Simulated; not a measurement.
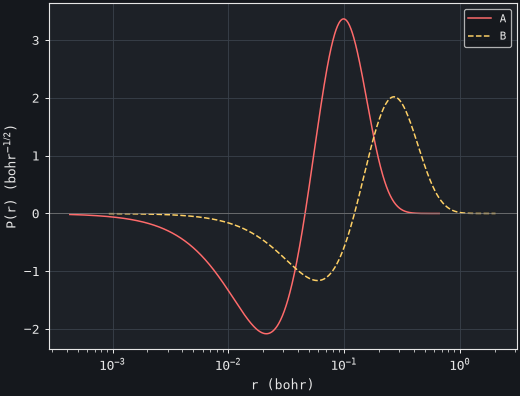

Two nuclei with the same 30 electrons, [Ar] 3d10 4s2, were computed: Og⁸⁸⁺; Xe²⁴⁺. Computed with the in-house radial solver: scalar-relativistic Kohn-Sham, PBE, spin-polarised, spherical densities, point nucleus.

The plot shows P(r) = r R(r) of the 3p down orbital in both runs (large components where relativistic).

Q: Which curve belongs to which run?

Answer: A is Og⁸⁸⁺ (⟨r⟩ = 0.107 bohr, eigenvalue −15.64 keV); B is Xe²⁴⁺ (⟨r⟩ = 0.299 bohr, eigenvalue −1625 eV). The larger nuclear charge pulls the orbital in.

Of two timed runs behind this, the shorter took 0.14 s of wall time and the longer 0.18 s, on one thread (processor not recorded).
